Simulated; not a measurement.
**H4SSi2···H2S: density, localisation and related maps**

Input file:

```
crystal:
  periodic: [false, false, false]
  atoms:
    - { symbol: Si, position_ang: [-0.915863, -0.724445, -0.652223] }
    - { symbol: S, position_ang: [1.667149, 1.310224, -1.7287] }
    - { symbol: S, position_ang: [0.168061, -2.169431, -1.422331] }
    - { symbol: H, position_ang: [1.680757, -0.026785, -1.931088] }
    - { symbol: H, position_ang: [-1.960301, -0.002384, -1.427277] }
    - { symbol: Si, position_ang: [-0.790923, -0.016185, 1.611078] }
    - { symbol: H, position_ang: [2.476899, 1.270132, -0.662579] }
    - { symbol: H, position_ang: [-0.845383, 1.467394, 1.681065] }
    - { symbol: H, position_ang: [0.475781, -0.519516, 2.195911] }
    - { symbol: H, position_ang: [-1.956176, -0.589004, 2.336244] }
basis:
  gaussian: { orbitals: cc-pVDZ }
hamiltonian:
  xc: hf
relax:
  f_tol: 0.03
  max_steps: 50
output:
  orbitals: {}
```

Launched as:

```sh
dft run input.yaml --threads 2 --pin off --max-ram 3072MiB --backend cpu --events-out ev --progress --plain --runs-dir out
```

The fields are those of the run's last geometry, not of the input's.

Theory: RHF/cc-pVDZ.

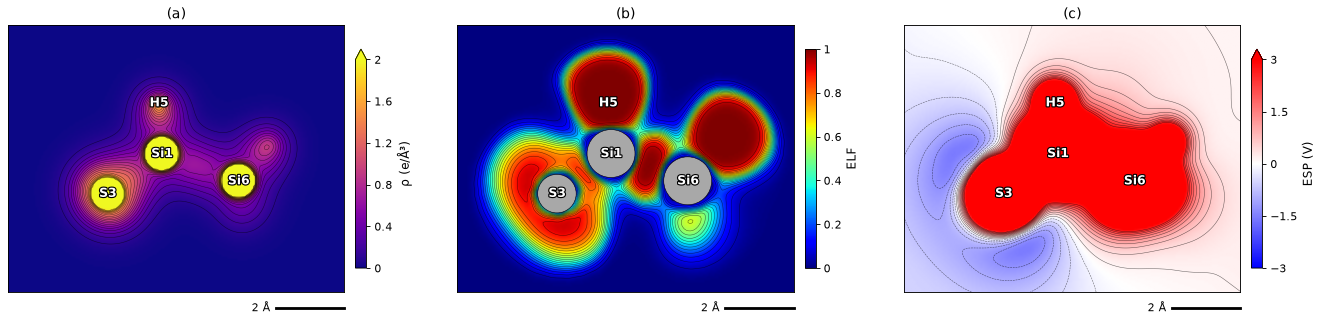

Figure 1. (a) electron density; (b) ELF; (c) electrostatic potential on the plane of atoms S3, Si1 and Si6. Grey discs cover the atomic cores in the ELF map.

> Interpret the plot.

The plane passes through Si, S and H nuclei. Si–S (1.96 Å): ρ at the midpoint is about 1 e/Å³; the ELF peaks at about 0.85 between the atoms: localised, covalent bonding. Si–Si (2.37 Å): ρ is about 0.66 e/Å³ halfway; the ELF peaks at about 1 between the atoms (a covalent bond). Si–H (1.49 Å): the density is about 0.77 e/Å³ at the midpoint; the ELF climbs to about 1 towards the hydrogen, as it does in any bond to H. The ELF also peaks beside S3, away from the bonds: lone-pair regions. Outside the dense part of the complex the potential is most negative (−1.5 V) near S3.

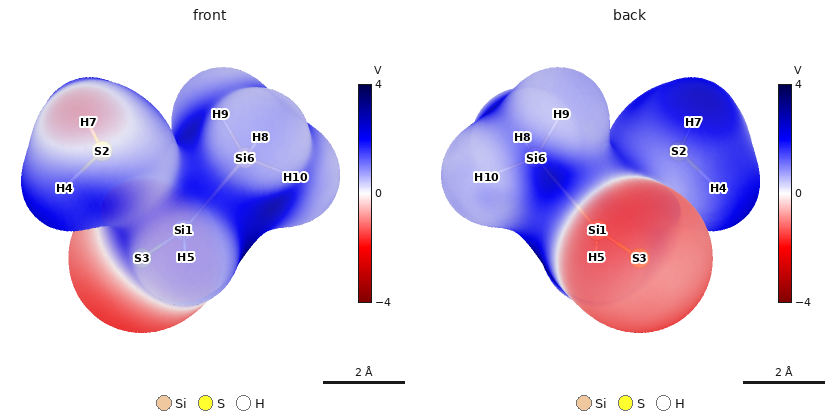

Figure 2. The electrostatic potential painted on the density surface at 0.004 e/bohr³, seen from the front and from behind; the colour scale runs from red (negative) to blue (positive).

> Where is the surface potential most negative and most positive?

The most negative region (about −1.6 V) lies over S3, the most positive (about +3.3 V) over Si1.

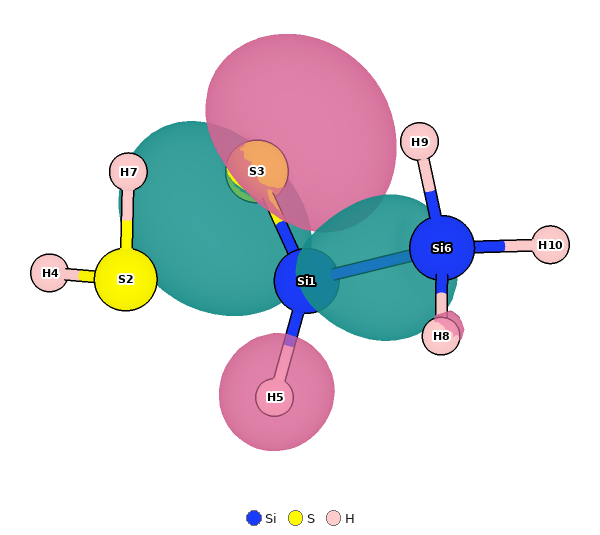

Figure 3. The HOMO at ±0.1 Å⁻³ᐟ² (teal and pink are the two phases), seen from one side.

> What is the character of this orbital?

Its weight (Hirshfeld) is mainly on S3 (about 75 %), Si1 (about 15 %) and Si6 (about 5 %); largely a lone pair of S3. Its energy is −8.98 eV.

The run behind this (10 atoms in its input) took 16 s of wall time on 2 threads of AMD EPYC 9R45 (Zen 5), with a peak memory of 0.25 GiB. The host was shared, and the program was a development build.
